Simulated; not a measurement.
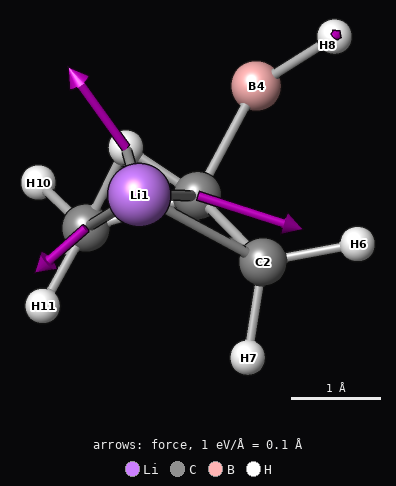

Starting geometry of C$_{3}$H$_{6}$BLi with the computed forces as purple arrows. A ball-and-stick model, seen from a free direction.

The run was meant to prepare an end point of a later path (hydrogen shift) calculation, from a guessed geometry; whether the relaxed structure still is that end point isn't judged here.

Computed with UKS BLYP-D4/def2-SVP. Settings: collinear spin; force threshold 0.02 eV/Å; at most 50 steps.

> What follows when this structure is relaxed?

It isn't relaxed: the largest force vector, on a C atom, is 12.68 eV/Å. The final displacements have little in common with the starting forces (cosine between the two patterns −0.01). Over 31 accepted moves (35 points after the start) the energy falls by 6.643 eV. The largest force component goes from 8.6 to 0.0079 eV/Å. The line search rejected the trial steps at points 15, 23, 30, 31 of the run, counted from 0. An H atom moves most after the best rigid fit: 1.81 Å. Largest moves by element: H 1.81 Å, Li 1.23 Å, B 0.85 Å, C 0.36 Å. Near-neighbour distances that change, for instance: B–H 1.762 → 3.605 Å, C–H 0.973 → 2.198 Å, B–Li 3.325 → 2.247 Å, H–Li 2.765 → 1.692 Å. Bonds break: C–H (0.97 → 2.20 Å). Bond angles that change, for instance: Li–C–H 130.3° → 58.1°, C–C–H 45.1° → 113.5°, Li–C–H 108.2° → 160.8°. The run took 2.2 min on 2 threads of Arm Neoverse V1, with other jobs on the host, peak memory 0.24 GiB.
